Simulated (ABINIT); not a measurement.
# Positron calculation of CdBr (part 1 of 2)

CdBr (2 atoms in the cell), computed with Kohn-Sham DFT of a periodic cell, revPBE, JTH PAW PBE v2.0, no spin polarisation (ABINIT 10.8.3).

The structure was made by swapping elements on the sites of another compound; it need not be a known phase.

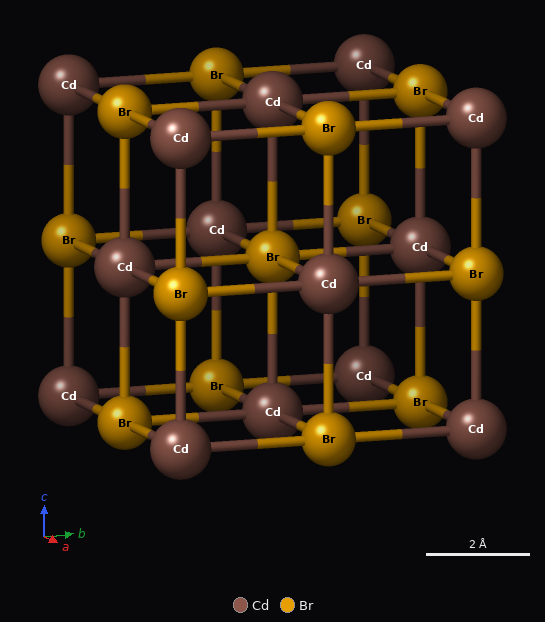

*The structure as given in the input (ball-and-stick view of the cell 4 times as large as that of the calculation, set on its symmetry axes, seen slightly off an axis). An atom can appear more than once, as a periodic image.*

Near neighbours in the periodic cell (some may lie outside the picture): Cd has 6 Br at 3.07 Å; Br has 6 Cd at 3.07 Å.

**The input**
```
# Datasets
ndtset 2

# Pseudopotentials
pp_dirpath "./"
pseudos "Cd.GGA_PBE-JTH.xml, Br.GGA_PBE-JTH.xml"

# Structure
acell 4.3450170635 4.3450170635 4.3450170635 Angstrom
rprim
     0.0000000000     0.7071067812     0.7071067812
     0.7071067812     0.0000000000     0.7071067812
     0.7071067812     0.7071067812     0.0000000000
ntypat 2
znucl 48 35
natom 2
typat 1 2
xred
            0.0            0.0            0.0
            1/2            1/2            1/2

# Plane-wave basis
ecut 16.0
pawecutdg 32.0

# Exchange and correlation
ixc 14

# SCF cycle
nstep 80

# Output
iomode 3
prteig 0
prtebands 0
prtwf 0

# Dataset 1: electrons
kptopt1 1
ngkpt1 4 4 4
nshiftk1 1
shiftk1 0.0 0.0 0.0
nband1 14
occopt1 3
tsmear1 0.00183747
tolvrs1 1.0e-10
prtden1 1

# Dataset 2: positron in the electrons' density
positron2 1
ixcpositron2 1
getden2 1
kptopt2 0
nkpt2 1
kpt2 0.0 0.0 0.0
nband2 1
occopt2 2
occ2 1.0
posocc2 1.0
toldfe2 1.0e-7
nline2 10
nnsclo2 2
optforces2 0
optstress2 0
prtden2 0
```

Launched with:
```bash
abinit run.abi > log 2>&1
```

**The program's output**
```
.Version 10.8.3 of ABINIT
 DATASET    1 : space group Fm -3 m (#225); Bravais cF (face-center cubic)
================================================================================
 Values of the parameters that define the memory need for DATASET  1.
     intxc =       0    ionmov =       0      iscf =      17    lmnmax =      18
     lnmax =       6     mgfft =      30  mpssoang =       3    mqgrid =    3001
     natom =       2  nloc_mem =       2    nspden =       1   nspinor =       1
    nsppol =       1      nsym =      48    n1xccc =       1    ntypat =       2
    occopt =       3   xclevel =       2
       mpw =        1216          nfft =       27000          nkpt =           8
 PAW method is used; the additional fine FFT grid is defined by:
   mgfftf=        45    nfftf =     91125
================================================================================
================================================================================

 DATASET    2 : space group Fm -3 m (#225); Bravais cF (face-center cubic)
================================================================================
 Values of the parameters that define the memory need for DATASET  2.
     intxc =       0    ionmov =       0      iscf =      17    lmnmax =      18
     lnmax =       6     mgfft =      30  mpssoang =       3    mqgrid =    3001
     natom =       2  nloc_mem =       2    nspden =       1   nspinor =       1
    nsppol =       1      nsym =      48    n1xccc =       1    ntypat =       2
    occopt =       2   xclevel =       2
       mpw =         622          nfft =       27000          nkpt =           1
 PAW method is used; the additional fine FFT grid is defined by:
   mgfftf=        45    nfftf =     91125
================================================================================
================================================================================

--------------------------------------------------------------------------------
------------- Echo of variables that govern the present computation ------------
--------------------------------------------------------------------------------
 -outvars: echo values of preprocessed input variables --------
            acell      8.2108922624E+00  8.2108922624E+00  8.2108922624E+00 Bohr
              amu      1.12411000E+02  7.99040000E+01
             ecut      1.60000000E+01 Hartree
           getden1          0
           getden2          1
              ixc          14
           jdtset        1    2
           kptopt1          1
           kptopt2          0
         kptrlatt        4    0    0      0    4    0      0    0    4
          kptrlen1     3.28435691E+01
          kptrlen2     3.00000000E+01
            natom           2
            nband1         14
            nband2          1
           ndtset           2
            ngfft          30      30      30
          ngfftdg          45      45      45
             nkpt1          8
             nkpt2          1
            nline1          4
            nline2         10
           nnsclo1          0
           nnsclo2          2
            nstep          80
             nsym          48
           ntypat           2
           occopt1          3
           occopt2          2
        optforces1          2
        optforces2          0
        optstress1          1
        optstress2          0
        pawecutdg      3.20000000E+01 Hartree
         positron1          0
         positron2          1
           prtden1          1
           prtden2          0
        prtebands           0
           prteig           0
            prtwf           0
            rprim      0.0000000000E+00  7.0710678120E-01  7.0710678120E-01
                       7.0710678120E-01  0.0000000000E+00  7.0710678120E-01
                       7.0710678120E-01  7.0710678120E-01  0.0000000000E+00
           shiftk1     0.00000000E+00  0.00000000E+00  0.00000000E+00
           shiftk2     5.00000000E-01  5.00000000E-01  5.00000000E-01
          spgroup         225
           toldfe1     0.00000000E+00 Hartree
           toldfe2     1.00000000E-07 Hartree
           tolvrs1     1.00000000E-10
           tolvrs2     0.00000000E+00
           tsmear1     1.83747000E-03 Hartree
           tsmear2     1.00000000E-02 Hartree
            typat      1  2
           useylm           1
           xangst      0.0000000000E+00  0.0000000000E+00  0.0000000000E+00
                       3.0723910300E+00  3.0723910300E+00  3.0723910300E+00
            xcart      0.0000000000E+00  0.0000000000E+00  0.0000000000E+00
                       5.8059775985E+00  5.8059775985E+00  5.8059775985E+00
             xred      0.0000000000E+00  0.0000000000E+00  0.0000000000E+00
                       5.0000000000E-01  5.0000000000E-01  5.0000000000E-01
            znucl       48.00000   35.00000

================================================================================

 chkinp: Checking input parameters for consistency, jdtset=   1.

 chkinp: Checking input parameters for consistency, jdtset=   2.

================================================================================
== DATASET  1 ==================================================================

--- !DatasetInfo
iteration_state: {dtset: 1, }
dimensions: {natom: 2, nkpt: 8, mband: 14, nsppol: 1, nspinor: 1, nspden: 1, mpw: 1216, }
cutoff_energies: {ecut:  16.0, pawecutdg:  32.0, }
electrons: {nelect:   1.90000000E+01, charge:   0.00000000E+00, occopt:   3.00000000E+00, tsmear:   1.83747000E-03, }
meta: {optdriver: 0, ionmov: 0, optcell: 0, iscf: 17, paral_kgb: 0, }
...

 Exchange-correlation functional for the present dataset will be:
  GGA: revPBE functional - ixc=14
  Zhang and Yang, PRL 80, 890 (1998)

 Real(R)+Recip(G) space primitive vectors, cartesian coordinates (Bohr,Bohr^-1):
 R(1)=  0.0000000  5.8059776  5.8059776  G(1)= -0.0861181  0.0861181  0.0861181
 R(2)=  5.8059776  0.0000000  5.8059776  G(2)=  0.0861181 -0.0861181  0.0861181
 R(3)=  5.8059776  5.8059776  0.0000000  G(3)=  0.0861181  0.0861181 -0.0861181
 Unit cell volume ucvol=  3.9143176E+02 bohr^3
 Angles (23,13,12)=  6.00000000E+01  6.00000000E+01  6.00000000E+01 degrees

 Coarse grid specifications (used for wave-functions):

 getcut: wavevector=  0.0000  0.0000  0.0000  ngfft=  30  30  30
         ecut(hartree)=     16.000   => boxcut(ratio)=   2.03136

 Fine grid specifications (used for densities):

 getcut: wavevector=  0.0000  0.0000  0.0000  ngfft=  45  45  45
         ecut(hartree)=     32.000   => boxcut(ratio)=   2.10437

--- Pseudopotential description ------------------------------------------------
- pspini: atom type   1  psp file is ./Cd.GGA_PBE-JTH.xml
 Pseudopotential format is: paw10
 basis_size (lnmax)=  6 (lmn_size= 18), orbitals=   0   0   1   1   2   2
 Spheres core radius: rc_sph= 2.50233826
 Shapefunction is BESSEL type: shapef(r,l)=aa(1,l)*jl(q(1,l)*r)+aa(2,l)*jl(q(2,l)*r)
 Radius for shape functions =  2.31074885
 Compensation charge density is not taken into account in XC energy/potential

- pspini: atom type   2  psp file is ./Br.GGA_PBE-JTH.xml
 Pseudopotential format is: paw10
 basis_size (lnmax)=  4 (lmn_size=  8), orbitals=   0   0   1   1
 Spheres core radius: rc_sph= 2.20918964
 Shapefunction is BESSEL type: shapef(r,l)=aa(1,l)*jl(q(1,l)*r)+aa(2,l)*jl(q(2,l)*r)
 Radius for shape functions =  2.00422552
 Compensation charge density is not taken into account in XC energy/potential

   1.06031099E+03                                ecore*ucvol(ha*bohr**3)
--------------------------------------------------------------------------------

================================================================================

--- !BeginCycle
iteration_state: {dtset: 1, }
solver: {iscf: 17, nstep: 80, nline: 4, wfoptalg: 10, }
tolerances: {tolvrs: 1.00E-10, }
...

     iter   Etot(hartree)      deltaE(h)  residm     nres2
 ETOT  1  -61.035754373138    -6.104E+01 8.736E-02 1.544E+00
 ETOT  2  -61.096091591579    -6.034E-02 7.425E-02 4.426E-01
 ETOT  3  -61.122643540744    -2.655E-02 1.856E-01 1.020E+03
 ETOT  4  -61.095600875150     2.704E-02 3.403E-02 3.816E-02
 ETOT  5  -61.096036405701    -4.355E-04 7.115E-02 8.974E-03
 ETOT  6  -61.096385791269    -3.494E-04 1.599E-02 2.745E-02
 ETOT  7  -61.096579472876    -1.937E-04 1.663E-03 3.021E-02
 ETOT  8  -61.096557850521     2.162E-05 1.591E-03 3.041E-02
 ETOT  9  -61.096521372304     3.648E-05 8.685E-04 3.044E-02
 ETOT 10  -61.096503742961     1.763E-05 9.456E-04 3.044E-02
 ETOT 11  -61.096407638509     9.610E-05 1.377E-03 2.996E-02
 ETOT 12  -61.647846428509    -5.514E-01 1.206E-02 8.484E+03
 ETOT 13  -61.096594045063     5.513E-01 9.716E-04 2.969E-02
 ETOT 14  -61.096606816304    -1.277E-05 8.943E-05 2.953E-02
 ETOT 15  -61.096625522003    -1.871E-05 1.660E-05 2.925E-02
 ETOT 16  -61.096572197155     5.332E-05 1.807E-05 2.991E-02
 ETOT 17  -61.096580105476    -7.908E-06 3.986E-06 2.986E-02
 ETOT 18  -61.096584429528    -4.324E-06 3.047E-06 2.983E-02
 ETOT 19  -61.096568161828     1.627E-05 1.595E-06 3.000E-02
 ETOT 20  -61.096569700802    -1.539E-06 1.501E-06 2.998E-02
 ETOT 21  -61.088819247296     7.750E-03 4.480E-02 6.735E-01
 ETOT 22  -61.098117679715    -9.298E-03 1.277E-01 5.619E-02
 ETOT 23  -61.097301908660     8.158E-04 6.186E-02 2.923E-03
 ETOT 24  -61.097254023036     4.789E-05 4.693E-02 4.319E-03
 ETOT 25  -61.097356727712    -1.027E-04 6.497E-01 2.200E-03
 ETOT 26  -61.097398691866    -4.196E-05 1.254E-01 8.148E-04
 ETOT 27  -61.097375405248     2.329E-05 7.215E-02 1.803E-03
 ETOT 28  -61.097415907780    -4.050E-05 3.088E-02 2.745E-05
 ETOT 29  -61.097412769358     3.138E-06 2.353E-03 1.327E-05
 ETOT 30  -61.097413087181    -3.178E-07 1.224E-04 1.619E-05
 ETOT 31  -61.097413179690    -9.251E-08 7.168E-05 6.132E-06
 ETOT 32  -61.097413169171     1.052E-08 1.293E-05 5.963E-06
 ETOT 33  -61.097413132790     3.638E-08 8.617E-06 6.791E-06
 ETOT 34  -61.097413217438    -8.465E-08 1.998E-06 5.358E-08
 ETOT 35  -61.097413219079    -1.641E-09 1.344E-06 6.094E-09
 ETOT 36  -61.097413219156    -7.631E-11 3.115E-07 2.171E-10
 ETOT 37  -61.097413219190    -3.452E-11 2.205E-07 1.497E-10
 ETOT 38  -61.097413219198    -7.510E-12 8.874E-08 3.569E-11

 At SCF step   38       nres2   =  3.57E-11 < tolvrs=  1.00E-10 =>converged.

 Cartesian components of stress tensor (hartree/bohr^3)
  sigma(1 1)= -9.02283224E-05  sigma(3 2)=  0.00000000E+00
  sigma(2 2)= -9.02283224E-05  sigma(3 1)=  0.00000000E+00
  sigma(3 3)= -9.02283224E-05  sigma(2 1)=  0.00000000E+00

--- !ResultsGS
iteration_state: {dtset: 1, }
comment   : Summary of ground state results
lattice_vectors:
- [  0.0000000,   5.8059776,   5.8059776, ]
- [  5.8059776,   0.0000000,   5.8059776, ]
- [  5.8059776,   5.8059776,   0.0000000, ]
lattice_lengths: [   8.21089,    8.21089,    8.21089, ]
lattice_angles: [ 60.000,  60.000,  60.000, ] # degrees, (23, 13, 12)
lattice_volume:   3.9143176E+02
convergence: {deltae: -7.510E-12, res2:  3.569E-11, residm:  8.874E-08, diffor: null, }
etotal    :  -6.10974132E+01
entropy   :   0.00000000E+00
fermie    :   1.08086865E-01
cartesian_stress_tensor: # hartree/bohr^3
- [ -9.02283224E-05,   0.00000000E+00,   0.00000000E+00, ]
- [  0.00000000E+00,  -9.02283224E-05,   0.00000000E+00, ]
- [  0.00000000E+00,   0.00000000E+00,  -9.02283224E-05, ]
pressure_GPa:   2.6546E+00
xred      :
- [  0.0000E+00,   0.0000E+00,   0.0000E+00, Cd]
- [  5.0000E-01,   5.0000E-01,   5.0000E-01, Br]
cartesian_forces: # hartree/bohr
- [ -0.00000000E+00,  -0.00000000E+00,  -0.00000000E+00, ]
- [ -0.00000000E+00,  -0.00000000E+00,  -0.00000000E+00, ]
force_length_stats: {min:   0.00000000E+00, max:   0.00000000E+00, mean:   0.00000000E+00, }
...

 Integrated electronic density in atomic spheres:
 ------------------------------------------------
 Atom  Sphere_radius  Integrated_density
    1        2.50234         10.33024109
    2        2.20919          4.92016771

================================================================================

 ----iterations are completed or convergence reached----
```

Run time: the ABINIT run behind this (2 atoms in its input) took 15 s of wall time on one thread of Arm Neoverse V1. The host was shared with other jobs.
